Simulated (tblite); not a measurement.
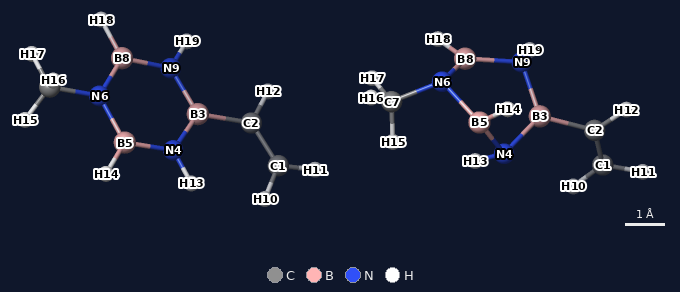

Two geometries of C3H10B3N3, drawn at one scale. One is the start of a relaxation, the other its converged end. The picture is a ball-and-stick view, seen at a tilt.

Level of theory: GFN2-xTB geometry optimisation, gas phase in tblite 0.8.0. 

> Which one is relaxed?

The left one is the relaxed one. The atom that moves furthest after the best rigid fit is H14 (2.52 Å). Largest moves by element: H 2.52 Å, B 0.98 Å, N 0.66 Å, C 0.63 Å. Among the contacts that change: N4–B5 1.527 → 1.414 Å, B3–N4 1.532 → 1.419 Å, B5–N6 1.521 → 1.423 Å, B3–N9 1.515 → 1.420 Å. Among the angles between lasting bonds that change: B3–N4–B5 104.4° → 123.4°, B5–N6–B8 105.6° → 120.7°, B3–N9–B8 109.7° → 123.4°. Groups turn about C2–B3 by about 55°. After 151 geometry steps the energy has fallen by 381.2 kJ/mol. The run took 1.2 s on 1 thread of Arm Neoverse V1 (shared host).
